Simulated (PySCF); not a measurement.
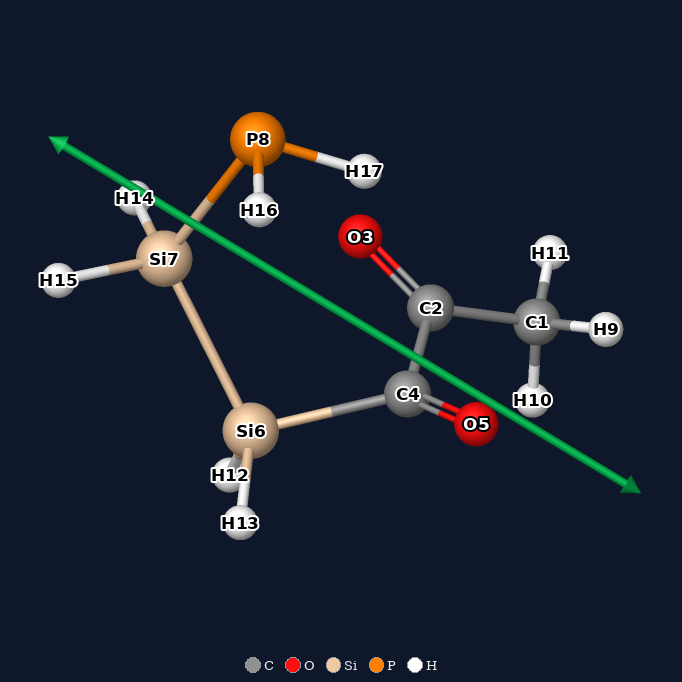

The double arrow shows the direction of the transition dipole to excited singlet state 5 (its length means nothing). Computed geometry: GFN2-xTB optimisation. No frequency run is at hand to confirm it as a minimum. Level of theory: TDDFT B3LYP/def2-SVPD, vertical, gas phase, core orbitals frozen in the response (PySCF 2.14.0).

Where does the transition lie, and how strong is it?

5.06 eV (245 nm), oscillator strength 0.018, mainly HOMO−3 → LUMO (weight 0.76); transition dipole 0.98 D.

The geometry is semi-empirical. Around P, Si such bond lengths and angles can be off by a tenth of an ångström or more and by several degrees, and values that hang on the shape move with them.

Timing: the TDDFT B3LYP/def2-SVPD run behind this (17 atoms in its input) took 78 s (wall time) on one thread of Arm Neoverse V1, with a peak memory of 0.97 GiB. The host was shared, so the time is rough.
